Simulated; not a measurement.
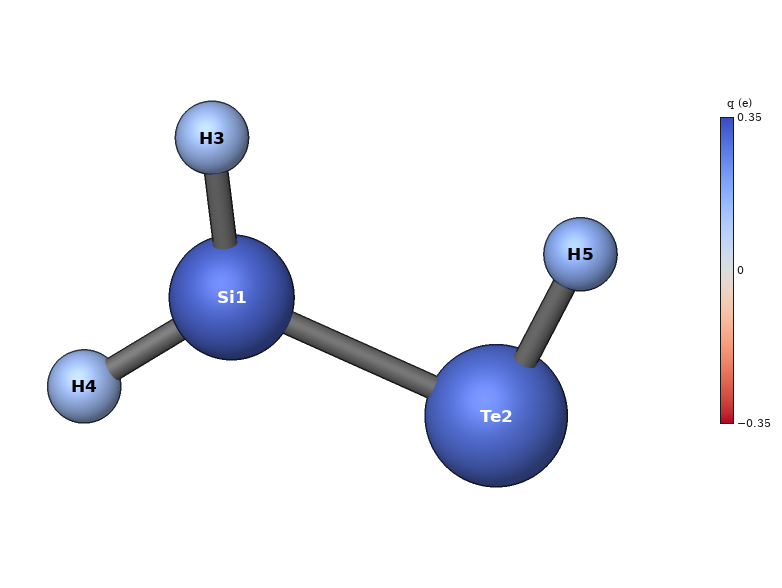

Atoms are coloured by their Mulliken charges. State: charge +1, singlet. Computed geometry: PBE0-D4/def2-TZVP optimisation. No frequency run is at hand to confirm it as a minimum. Method: RKS PBE0-D4/def2-TZVP, core potentials on Te.

Give the Mulliken charges atom by atom.

```csv
atom,value (e)
Si1,0.30
Te2,0.29
H3,0.13
H4,0.12
H5,0.16
```

Mulliken values depend strongly on the basis set and can even reverse the polarity of a bond.

The PBE0-D4/def2-TZVP relaxation behind this (5 atoms in its input) took 23 s of wall time on 2 threads of Arm Neoverse V1. The host was shared, and the program was a development build.
